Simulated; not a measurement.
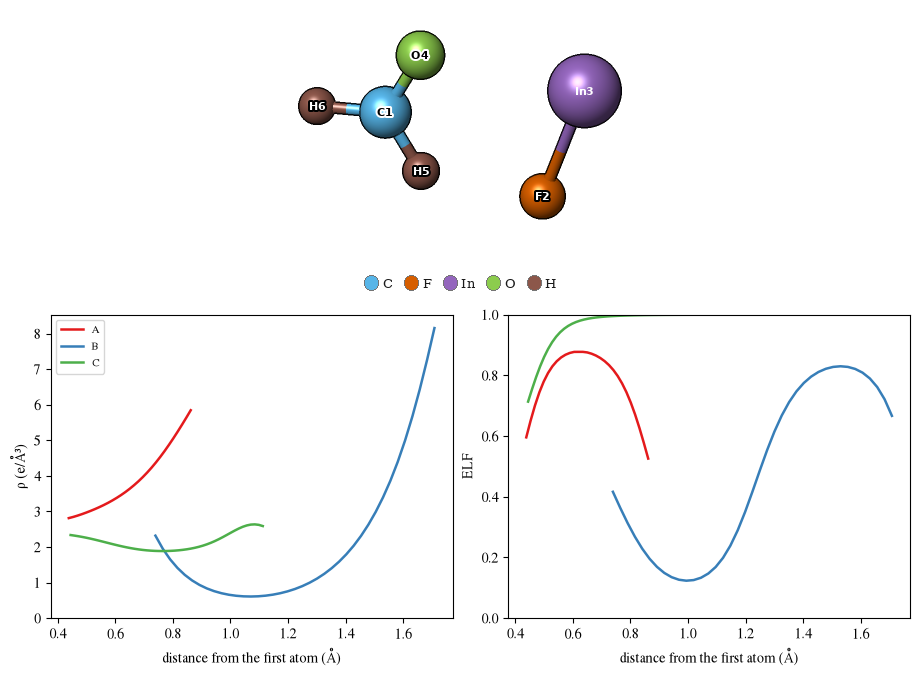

The picture shows: CH2FInO. Electron density and ELF along straight lines between neighbouring atoms. The curves leave out the atomic cores. The structure is drawn too.

Geometry: PBE0-D3(BJ)/def2-SVP; core potentials replace the inner electrons of In.

Method: isolated molecule in a Gaussian basis; Kohn-Sham density functional theory, functional PBE0.

| atom | x (Å) | y (Å) | z (Å) |
| --- | --- | --- | --- |
| C | 0.4972 | 0.3763 | -2.2848 |
| F | -0.9781 | -1.4382 | -0.7325 |
| In | -1.2597 | 0.1222 | 0.5506 |
| O | 0.2345 | 1.1839 | -1.4232 |
| H | 0.1278 | -0.6696 | -2.2023 |
| H | 1.1111 | 0.6780 | -3.1655 |

> Which curve belongs to which contact (C–H, C–O and In–F)? The first atom named is at distance zero.

Curve A: C–O (1.21 Å): the density is about 3.4 e/Å³ at the midpoint; the ELF peaks at about 0.90 between the atoms; a short, multiple covalent bond. Curve B: In–F (2.04 Å): the density is about 0.63 e/Å³ at the midpoint; the ELF is about 0.15 at the midpoint. Curve C: C–H (1.11 Å): ρ is about 2.2 e/Å³ halfway; the ELF climbs to about 1 towards the hydrogen, as it does in any bond to H (a covalent bond by its length).

Timing: the run behind this (6 atoms in its input) took 5.7 s on one thread of Intel Xeon 6975P-C (Granite Rapids). Command: `dft run input.yaml --threads 1 --pin off --max-ram 2610MiB --events-out events.jsonl --progress --plain --runs-dir runs`. The host was shared with other jobs. The program was a development build.
